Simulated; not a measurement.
# Simulated STM of Ir(110)-(2x1)-K surface alloy

Aim: Tersoff-Hamann images and vacuum spectra of Ir(110)-(2x1)-K surface alloy.

Method: plane-wave DFT, PBEsol, built-in PAW, in the first sound run; inputs show where later runs differ.

## 1. Starting point

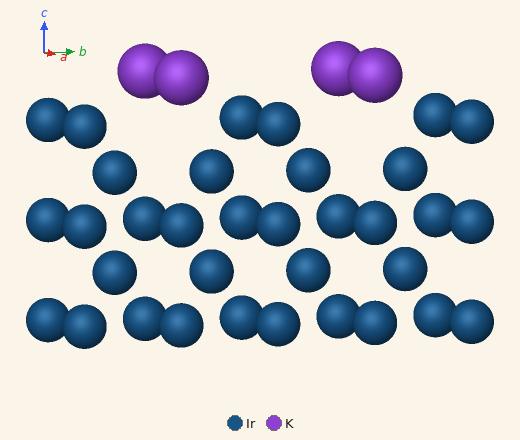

The starting structure, seen from the side, with the c axis up (iridium blue, potassium purple). 1×2×1 cells are drawn. Some periodic images of atoms are drawn too.

The cell holds 10 atoms: 9 Ir and 1 K. Its edges and angles: a = 3.840 Å, b = 5.431 Å, c = 23.723 Å, α = 90.0°, β = 90.0°, γ = 90.0°. Vacuum lies along c.

## 2. Relaxation

The structure is relaxed first, because levels and dipoles at a surface follow the positions of the outer atoms.

The input, input.yaml:

```yaml
crystal:
  lattice:
    - [3.84, 0.0, 0.0]
    - [0.0, 5.4305800795, 0.0]
    - [0.0, 0.0, 23.7225800795]
  atoms:
    - { symbol: Ir, position: [0.0, 0.0, 0.3583084121] }
    - { symbol: Ir, position: [0.0, 0.5, 0.3583084121] }
    - { symbol: Ir, position: [0.5, 0.25, 0.4155384864] }
    - { symbol: Ir, position: [0.5, 0.75, 0.4155384864] }
    - { symbol: Ir, position: [0.0, 0.0, 0.4727685607] }
    - { symbol: Ir, position: [0.0, 0.5, 0.4727685607] }
    - { symbol: Ir, position: [0.5, 0.25, 0.529998635] }
    - { symbol: Ir, position: [0.5, 0.75, 0.529998635] }
    - { symbol: Ir, position: [0.0, 0.0, 0.5872287092] }
    - { symbol: K, position: [0.0, 0.5, 0.6416915879] }
kpoints:
  mp_grid: { grid: [7, 5, 1] }
hamiltonian:
  xc: pbesol
scf:
  occupations: { method: fermi_dirac, width: 0.1 }
  convergence: { dr2_threshold: 1.0e-08 }
efield:
  axis: 3
  dipole_correction: true
  ramp_position: 0.97
  ramp_width: 0.06
relax:
  f_tol: 0.015
  max_steps: 90
  constraints: [{ sites: [0, 1, 2, 3] }]
output:
  write_potential: true
  write_density: true
  volumetric_format: npy
```

Started as:

```console
> dft run input.yaml --threads 4 --pin off --max-ram 6144MiB --backend cpu --events-out ev --progress --plain --runs-dir out
```

Numbers of over 12 decimals in the logs are rounded to 6 here.

Output:

```text
Engine: dft, x86_64-unknown-linux-gnu
Pseudopotentials: kind: paw
Pseudopotential: Ir, paw, valence charge 17, recommended cutoff 420 eV (normal), Ir.paw
Pseudopotential: K, paw, valence charge 9, recommended cutoff 420 eV (normal), K.paw
Functional definition: PBEsol
  exchange = pbesol_x
  correlation = pbesol_c
Crystal: 10 atoms, lattice volume = 494.697 Å³
Basis set: ecut = 420 eV, 9689 PW (Γ), exchange–correlation on 54×80×320 points (8 copies of the dense FFT grid, shifted against one another)
Bands: 98, of which v1, the nominal top of the filled ones, is band 81 counted from 1 (80 counted from 0)
Symmetry: 4 space group operations
Space group: Pmm2 (ITA 25), of the structure as read, at distance tolerance 7.9e-5 Å
k-points: 12 of 35
Non-local potential: Ir, projectors of the file, l = 0: 3, l = 1: 2, l = 2: 2, l = 3: 1
Non-local potential: K, projectors of the file, l = 0: 3, l = 1: 2, l = 2: 2
PAW form: soft (Blöchl's): semilocal exchange-correlation on the pseudo side does not see the compensation charge
PAW frozen core: Ir, regenerated for the run's functional, and the local potential with it (the file was generated under x = pbe(κ = 0.804, μ = 0.219515), c = pbe(β = 0.066725))
PAW frozen core: K, regenerated for the run's functional, and the local potential with it (the file was generated under x = pbe(κ = 0.804, μ = 0.219515), c = pbe(β = 0.066725))
PAW one-centre angular grid: Ir, 590 points (default); XC on 64 Gauss nodes
PAW one-centre angular grid: K, 110 points (default); XC on 64 Gauss nodes
Initial density: superposition of atomic densities (neutral atoms: chi_scale 0, normalization atom), corrected by the library's trained network
Initial wavefunctions: pseudopotential atomic-orbital guess
Functional: x = pbesol(κ = 0.804, μ = 0.123457), c = pbesol(β = 0.046)
SCF iter   1: F=—  HF=-107699.105901 eV  |F-HF|=—  |Δ(HF+E_count)|=         —  Δρ=6.65e-3  dr2=4.35e-1  ethr=1.77e-3  p=0.317 e·Å  D=1.16e-1 V/Å  ΔV_dip=-2.75 eV  dr2_dipole=9.25e-2  V_vac-E_F(+/−)=2.26/5.01 eV  ⟨swp⟩=8.2  Hψ=5109  notcnv=0  defer=4
efield: sawtooth ramp at fractional position 0.9700 (set: `efield.ramp_position`, or a place that a band, a saddle search or an elastic batch's reference lends), width 0.0600; the density the first Hamiltonian is built on has a dipole p = 0.317 e·Å; the dipole correction subtracts the counter field D = 1.16e-1 V/Å, which shifts the + side's vacuum level by -2.75 eV against the − side's; the planar-averaged density in the ramp window peaks in size at 1.2e-5 e/Å³
preconditioner: auto → LDOS  [metal: Δε(μ)=0.017 eV  Ē_g=6.061 eV  σ=0.100 eV  W_gap=0.04  n_scr=96 (ndim 8)  ℏωp=15.7 eV  f_vac=0.610  D(μ)=15.55/eV (n_scr^D=120)  β→1.0]
SCF iter   2: F=—  HF=-107699.088944 eV  |F-HF|=—  |Δ(HF+E_count)|=   1.70e-2  Δρ=3.04e-3  dr2=4.03e-2  ethr=2.69e-4  p=0.332 e·Å  D=1.21e-1 V/Å  ΔV_dip=-2.88 eV  dr2_dipole=4.57e-4  V_vac-E_F(+/−)=2.22/5.10 eV  ⟨swp⟩=2.0  Hψ=2014  notcnv=0  defer=14
SCF iter   3: F=—  HF=-107699.083172 eV  |F-HF|=—  |Δ(HF+E_count)|=   5.77e-3  Δρ=1.41e-3  dr2=1.40e-2  ethr=2.49e-5  p=0.336 e·Å  D=1.23e-1 V/Å  ΔV_dip=-2.92 eV  dr2_dipole=6.36e-4  V_vac-E_F(+/−)=2.20/5.12 eV  ⟨swp⟩=3.8  Hψ=3033  notcnv=0  defer=14
SCF iter   4: F=—  HF=-107699.080790 eV  |F-HF|=—  |Δ(HF+E_count)|=   2.38e-3  Δρ=6.43e-4  dr2=3.36e-3  ethr=8.67e-6  p=0.339 e·Å  D=1.24e-1 V/Å  ΔV_dip=-2.94 eV  dr2_dipole=2.85e-4  V_vac-E_F(+/−)=2.20/5.14 eV  ⟨swp⟩=2.0  Hψ=1775  notcnv=0  defer=14
SCF iter   5: F=—  HF=-107699.080328 eV  |F-HF|=—  |Δ(HF+E_count)|=   4.63e-4  Δρ=1.49e-4  dr2=2.73e-4  ethr=2.07e-6  p=0.340 e·Å  D=1.24e-1 V/Å  ΔV_dip=-2.95 eV  dr2_dipole=2.20e-5  V_vac-E_F(+/−)=2.20/5.15 eV  ⟨swp⟩=2.4  Hψ=1668  notcnv=0  defer=14
SCF iter   6: F=—  HF=-107699.080326 eV  |F-HF|=—  |Δ(HF+E_count)|=   1.80e-6  Δρ=3.86e-5  dr2=1.58e-5  ethr=1.69e-7  p=0.341 e·Å  D=1.25e-1 V/Å  ΔV_dip=-2.96 eV  dr2_dipole=2.56e-7  V_vac-E_F(+/−)=2.20/5.16 eV  ⟨swp⟩=2.1  Hψ=1760  notcnv=0  defer=14
SCF iter   7: F=—  HF=-107699.080375 eV  |F-HF|=—  |Δ(HF+E_count)|=   4.94e-5  Δρ=1.52e-5  dr2=3.42e-6  ethr=9.74e-9  p=0.341 e·Å  D=1.25e-1 V/Å  ΔV_dip=-2.96 eV  dr2_dipole=1.10e-7  V_vac-E_F(+/−)=2.20/5.16 eV  ⟨swp⟩=2.2  Hψ=1912  notcnv=0  defer=14
SCF iter   8: F=—  HF=-107699.079642 eV  |F-HF|=—  |Δ(HF+E_count)|=   7.33e-4  Δρ=5.52e-6  dr2=3.49e-7  ethr=2.11e-9  p=0.341 e·Å  D=1.25e-1 V/Å  ΔV_dip=-2.96 eV  dr2_dipole=4.04e-10  V_vac-E_F(+/−)=2.20/5.16 eV  ⟨swp⟩=2.0  Hψ=1679  notcnv=0  defer=13
SCF iter   9: F=—  HF=-107699.079642 eV  |F-HF|=—  |Δ(HF+E_count)|=   1.16e-7  Δρ=2.17e-6  dr2=5.31e-8  ethr=2.16e-10  p=0.341 e·Å  D=1.25e-1 V/Å  ΔV_dip=-2.96 eV  dr2_dipole=1.48e-9  V_vac-E_F(+/−)=2.20/5.16 eV  ⟨swp⟩=2.7  Hψ=1922  notcnv=0  defer=13
SCF iter  10: F=-107699.079642 eV  HF=-107699.079642 eV  |F-HF|=7.09e-9  |Δ(HF+E_count)|=   6.10e-8  Δρ=6.80e-7  dr2=5.49e-9  ethr=6.17e-12  p=0.341 e·Å  D=1.25e-1 V/Å  ΔV_dip=-2.96 eV  dr2_dipole=1.66e-10  V_vac-E_F(+/−)=2.20/5.17 eV  ⟨swp⟩=10.1  Hψ=8358  notcnv=0
SCF 1 converged in 10 iterations: F = -107699.079642 eV  dr2 = 5.49e-9
  greatest PAW one-centre occupation: 1.000 electrons in one spin orbital (limit 2), on the Ir atom at site 4 (counted from 0), in its partial waves of l = 0
relax step   1: F+E_penalty+E_count = -107699.07964226 eV  Δ(F+E_penalty+E_count) = +0.000e0 eV  max|allowed force component| = 2.369e0 eV/Å  Δτ_max = 0.0000 Å  (10 SCF iters, accepted)
Initial density: handed on by an earlier stage of this run
Initial wavefunctions: those handed on with the density
iter 1 solved again at ethr=2.65e-3 eV; its pass at ethr=3.10e-3 eV (dr2=4.29e0 eV) is discarded
SCF iter   1: F=—  HF=-107699.426503 eV  |F-HF|=—  |Δ(HF+E_count)|=         —  Δρ=1.03e-2  dr2=3.41e0  ethr=2.65e-3  p=0.341 e·Å  D=1.25e-1 V/Å  ΔV_dip=-2.96 eV  dr2_dipole=1.02e0  V_vac-E_F(+/−)=2.16/5.12 eV  ⟨swp⟩=1.0  Hψ=3869  notcnv=0  defer=16
efield: sawtooth ramp at fractional position 0.9700 (set: `efield.ramp_position`, or a place that a band, a saddle search or an elastic batch's reference lends), width 0.0600; the density the first Hamiltonian is built on has a dipole p = 0.341 e·Å; the dipole correction subtracts the counter field D = 1.25e-1 V/Å, which shifts the + side's vacuum level by -2.96 eV against the − side's; the planar-averaged density in the ramp window peaks in size at 1.6e-6 e/Å³
preconditioner: auto → LDOS  [metal: Δε(μ)=0.007 eV  Ē_g=6.221 eV  σ=0.100 eV  W_gap=0.02  n_scr=96 (ndim 8)  ℏωp=15.7 eV  f_vac=0.612  D(μ)=14.81/eV (n_scr^D=110)  β→1.0]
[...]
SCF iter   8: F=—  HF=-107699.358174 eV  |F-HF|=—  |Δ(HF+E_count)|=   3.02e-8  Δρ=2.02e-6  dr2=4.53e-8  ethr=1.68e-10  p=0.364 e·Å  D=1.33e-1 V/Å  ΔV_dip=-3.15 eV  dr2_dipole=5.98e-9  V_vac-E_F(+/−)=1.94/5.09 eV  ⟨swp⟩=2.2  Hψ=1828  notcnv=0  defer=15
SCF iter   9: F=—  HF=-107699.358174 eV  |F-HF|=—  |Δ(HF+E_count)|=   4.63e-8  Δρ=1.06e-6  dr2=1.87e-8  ethr=6.17e-12  p=0.363 e·Å  D=1.33e-1 V/Å  ΔV_dip=-3.15 eV  dr2_dipole=3.24e-11  V_vac-E_F(+/−)=1.94/5.09 eV  ⟨swp⟩=10.8  Hψ=8501  notcnv=0
SCF iter  10: F=-107699.358174 eV  HF=-107699.358174 eV  |F-HF|=7.42e-10  |Δ(HF+E_count)|=   4.06e-9  Δρ=3.64e-7  dr2=2.24e-9  ethr=6.17e-12  p=0.363 e·Å  D=1.33e-1 V/Å  ΔV_dip=-3.15 eV  dr2_dipole=3.05e-11  V_vac-E_F(+/−)=1.94/5.09 eV  ⟨swp⟩=9.2  Hψ=7703  notcnv=0
SCF 3 converged in 10 iterations: F = -107699.358174 eV  dr2 = 2.24e-9
relax step   3: F+E_penalty+E_count = -107699.35817411 eV  Δ(F+E_penalty+E_count) = -4.623e-2 eV  max|allowed force component| = 2.808e-1 eV/Å  Δτ_max = 0.0698 Å  (10 SCF iters, accepted)
[...]
relax step   4: F+E_penalty+E_count = -107699.36607096 eV  Δ(F+E_penalty+E_count) = -7.897e-3 eV  max|allowed force component| = 4.039e-2 eV/Å  Δτ_max = 0.0223 Å  (9 SCF iters, accepted)
SCF iter   1: F=—  HF=-107699.367384 eV  |F-HF|=—  |Δ(HF+E_count)|=         —  Δρ=4.26e-4  dr2=2.99e-3  ethr=2.37e-5  p=0.359 e·Å  D=1.31e-1 V/Å  ΔV_dip=-3.12 eV  dr2_dipole=6.23e-4  V_vac-E_F(+/−)=1.93/5.04 eV  ⟨swp⟩=2.0  Hψ=2084  notcnv=0  defer=15
efield: sawtooth ramp at fractional position 0.9700 (set: `efield.ramp_position`, or a place that a band, a saddle search or an elastic batch's reference lends), width 0.0600; the density the first Hamiltonian is built on has a dipole p = 0.359 e·Å; the dipole correction subtracts the counter field D = 1.31e-1 V/Å, which shifts the + side's vacuum level by -3.12 eV against the − side's; the planar-averaged density in the ramp window peaks in size at 1.7e-6 e/Å³
preconditioner: auto → LDOS  [metal: Δε(μ)=0.007 eV  Ē_g=6.202 eV  σ=0.100 eV  W_gap=0.02  n_scr=96 (ndim 8)  ℏωp=15.7 eV  f_vac=0.616  D(μ)=14.21/eV (n_scr^D=104)  β→1.0]
SCF iter   2: F=—  HF=-107699.367266 eV  |F-HF|=—  |Δ(HF+E_count)|=   1.18e-4  Δρ=1.78e-4  dr2=2.86e-4  ethr=1.84e-6  p=0.360 e·Å  D=1.32e-1 V/Å  ΔV_dip=-3.12 eV  dr2_dipole=2.88e-6  V_vac-E_F(+/−)=1.92/5.04 eV  ⟨swp⟩=2.1  Hψ=1590  notcnv=0  defer=15
SCF iter   3: F=—  HF=-107699.367257 eV  |F-HF|=—  |Δ(HF+E_count)|=   9.19e-6  Δρ=8.71e-5  dr2=1.21e-4  ethr=1.76e-7  p=0.360 e·Å  D=1.32e-1 V/Å  ΔV_dip=-3.12 eV  dr2_dipole=6.20e-6  V_vac-E_F(+/−)=1.92/5.04 eV  ⟨swp⟩=3.2  Hψ=2537  notcnv=0  defer=15
SCF iter   4: F=—  HF=-107699.367245 eV  |F-HF|=—  |Δ(HF+E_count)|=   1.19e-5  Δρ=3.15e-5  dr2=1.04e-5  ethr=7.49e-8  p=0.360 e·Å  D=1.32e-1 V/Å  ΔV_dip=-3.12 eV  dr2_dipole=8.77e-7  V_vac-E_F(+/−)=1.92/5.04 eV  ⟨swp⟩=2.0  Hψ=1583  notcnv=0  defer=15
SCF iter   5: F=—  HF=-107699.366571 eV  |F-HF|=—  |Δ(HF+E_count)|=   6.74e-4  Δρ=6.63e-6  dr2=5.22e-7  ethr=6.41e-9  p=0.360 e·Å  D=1.32e-1 V/Å  ΔV_dip=-3.12 eV  dr2_dipole=2.98e-8  V_vac-E_F(+/−)=1.92/5.04 eV  ⟨swp⟩=2.1  Hψ=1645  notcnv=0  defer=15
SCF iter   6: F=—  HF=-107699.366571 eV  |F-HF|=—  |Δ(HF+E_count)|=   4.90e-7  Δρ=1.99e-6  dr2=4.80e-8  ethr=3.23e-10  p=0.360 e·Å  D=1.32e-1 V/Å  ΔV_dip=-3.12 eV  dr2_dipole=4.40e-10  V_vac-E_F(+/−)=1.91/5.04 eV  ⟨swp⟩=2.1  Hψ=1848  notcnv=0  defer=15
SCF iter   7: F=-107699.366571 eV  HF=-107699.366571 eV  |F-HF|=8.48e-9  |Δ(HF+E_count)|=   1.46e-8  Δρ=7.57e-7  dr2=6.92e-9  ethr=6.17e-12  p=0.360 e·Å  D=1.32e-1 V/Å  ΔV_dip=-3.13 eV  dr2_dipole=6.10e-11  V_vac-E_F(+/−)=1.91/5.04 eV  ⟨swp⟩=10.2  Hψ=8534  notcnv=0
SCF 5 converged in 7 iterations: F = -107699.366571 eV  dr2 = 6.92e-9
relax step   5: F+E_penalty+E_count = -107699.36657127 eV  Δ(F+E_penalty+E_count) = -5.003e-4 eV  max|allowed force component| = 1.378e-2 eV/Å  Δτ_max = 0.0119 Å  (7 SCF iters, accepted)
NSCF: frozen V_eff on 12 k-points
the band table was solved once a step of the walk had ended and its energy, with any forces and stress, was formed, with the checks that follow a solve (6068 applications of the Hamiltonian). They found nothing against the state; the energy, forces and stress were not computed again (output.eigenvalues in the input reference)
WARN: The output density's exchange-correlation potential varies sharply where the density is thin. Do not read a vacuum level from v_tot or v_xc, or from such a field of the output density. On a cell that repeats whose density bears no net charge and no dipole along the vacuum's axis use v_es (v_loc + v_h of the components); under efield.dipole_correction with no amplitude use v_es + v_field, which holds any externa [...]
SCF converged after 7 iterations
Free energy (F): -107699.366571 eV
Harris-Foulkes:  -107699.366571 eV  (|F-HF|=8.48e-9)
Internal energy: -107698.901501 eV  (E = F + TS)
E sigma→0 (E₀):  -107699.134036 eV
Entropy (-TS):   -0.465070 eV (-46.507 meV/atom)
Fermi energy:    4.482180 eV
Dipole field:    D = 0.131727 V/Å  (p = 0.360124 e·Å, saw-weighted, corrected)
Work function:   Φ+ = 1.9142 eV   Φ− = 5.0391 eV
Levels:          The Fermi level and band energies are counted from a zero that moves with the ramp; work functions are not
--- Per-component energies (eV) ---
  E_band       = -4026.356481
  E_kinetic    = 5846.620710
  E_local      = -241251.955705  (includes V_loc(G=0)·N_el)
  E_nonlocal   = 703.820810
  E_hartree    = 117821.951051
  E_xc         = -2518.414611
  E_vxc        = -2842.860126  (∫ρ·V_xc dr)
  E_paw        = -82561.648776  (= ΣΔE_a)
  E_vpaw       = -2142.235236  (= ΣTr[D̂ρ^β])
  E_aug_tail   = 0.000506  (compensation charges beyond the density's cutoff)
  E_efield     = 0.023719  (sawtooth field / dipole correction)
  E_vefield    = 16.367720  (∫n·V_field dr)
  E_ewald      = 94258.205345
  E_core_change = 2.495448  (= ΣΔE_core)
  E_smearing   = -0.465070  (= −TS)
  E_closure    = -0.000000  (closes the sum)
  Σ components = -107699.366571   (vs F -107699.366571, Δ=0.00e0)
--- Forces (eV/Å), atoms counted from 1 ---
  atom   1  Ir     0.00000000     0.00000000     1.36916482
  atom   2  Ir     0.00000000     0.00000000     1.29131854
  atom   3  Ir     0.00000000     0.31569072    -1.32884283
  atom   4  Ir     0.00000000    -0.31569072    -1.32884283
  atom   5  Ir     0.00000000     0.00000000     0.00840211
  atom   6  Ir     0.00000000     0.00000000    -0.01377852
  atom   7  Ir     0.00000000    -0.00786685     0.00073556
  atom   8  Ir     0.00000000     0.00786685     0.00073556
  atom   9  Ir     0.00000000     0.00000000    -0.00909403
  atom  10  K      0.00000000     0.00000000     0.01020691
  max |Σ_I F_I| component: 5.30e-6 eV/Å
--- Band table (eV; the first three rows and the last of 12) ---
  k-point 0: bands = [... 77 lower, 4.3165, 4.3228, 4.6158, 4.6753, 4.8638, 5.0871, 5.1653, 5.1710, ... 13 higher]
  k-point 1: bands = [... 77 lower, 4.1677, 4.2735, 4.4565, 4.6649, 4.7779, 4.7943, 5.0958, 5.2031, ... 13 higher]
  k-point 2: bands = [... 77 lower, 4.0933, 4.1078, 4.1403, 4.1986, 4.4887, 4.5254, 4.7057, 4.9090, ... 13 higher]
  k-point 11: bands = [... 77 lower, 3.4016, 3.6604, 3.9290, 4.0711, 4.3477, 4.4790, 4.6099, 4.6511, ... 13 higher]
--- Relaxed structure (5 steps of the walk, 5 accepted, 0 SCFs on fresh bases) ---
  F+E_penalty+E_count = -107699.36657127 eV   max|allowed force component| = 1.378e-2 eV/Å
  atoms:
    - { symbol: Ir, position: [0.0, 0.0, 0.358308] }
    - { symbol: Ir, position: [0.0, 0.5, 0.358308] }
    - { symbol: Ir, position: [0.5, 0.25, 0.415538] }
    - { symbol: Ir, position: [0.5, 0.75, 0.415538] }
    - { symbol: Ir, position: [0.0, 0.0, 0.468738] }
    - { symbol: Ir, position: [0.0, 0.5, 0.469933] }
    - { symbol: Ir, position: [0.5, 0.250857, 0.528362] }
    - { symbol: Ir, position: [0.5, 0.749143, 0.528362] }
    - { symbol: Ir, position: [0.0, 0.0, 0.576980] }
    - { symbol: K, position: [0.0, 0.5, 0.637350] }
```

Run time: 97 s. Hardware: 4 threads of Intel Xeon Platinum 8175M at 2.50GHz (Skylake/Cascade Lake), shared host; peak memory 1.5 GiB; 6 min of CPU time.

Step by step:

```
step  energy less that of the first step (eV)  largest force component (eV/Å)
   1                                   0.0000                          2.3690
   2                                  -0.2323                          0.8477
   3                                  -0.2785                          0.2808
   4                                  -0.2864                          0.0404
   5                                  -0.2869                          0.0138
```

The run keeps the 4 symmetry operations that it works with, so distortions that break them were not tested.

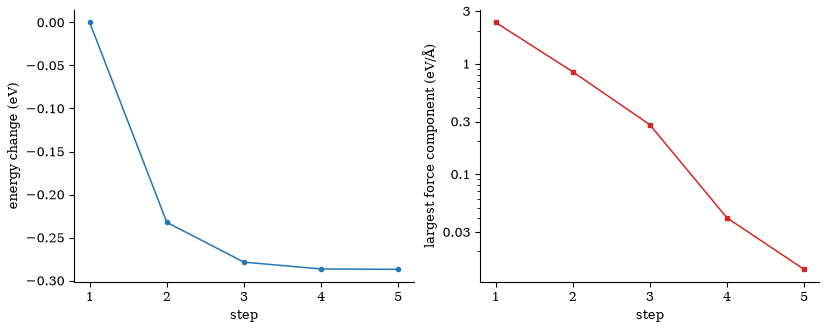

Energy and largest force along the relaxation.

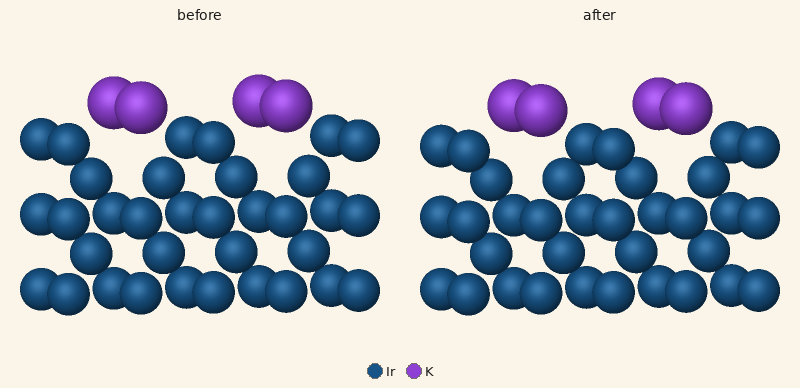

Before and after, at one scale.

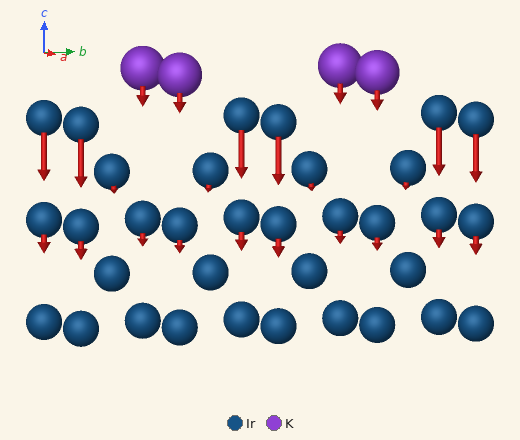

Displacements in the relaxation, exaggerated; the longest in the cell stands for 0.24 Å. 1×2×1 cells are drawn. Some periodic images of atoms are drawn too.

The atoms that moved most (Å):

```
atom     dx      dy      dz  length
 Ir9  0.000   0.000  -0.243   0.243
 K10  0.000   0.000  -0.103   0.103
 Ir5  0.000   0.000  -0.096   0.096
 Ir6  0.000   0.000  -0.067   0.067
 Ir8  0.000  -0.005  -0.039   0.039
 Ir7  0.000   0.005  -0.039   0.039
```

Numbers from this step:

- energy at zero smearing: -107699.1340 eV
- work function, upper face: 1.914 eV
- work function, lower face: 5.039 eV
- dipole along the normal: 0.3601 e·Å
- step between the vacuum levels: -3.125 eV

The relaxation took 5 steps and lowered the energy by 0.29 eV; the largest force on the free atoms ends at 0.014 eV/Å.

The work function of the upper face is 1.91 eV.

[end of part 1 of 3]

[Logs are printed without paths, hosts, clocks, repeated set-up lines and the standing remarks that a program may print on its own settings, such as how far it seeks lower states.]

[Hosts, paths, dates, database ids (printed as entryN), source tags and the programs' standing remarks are cut or masked in the printed files.]
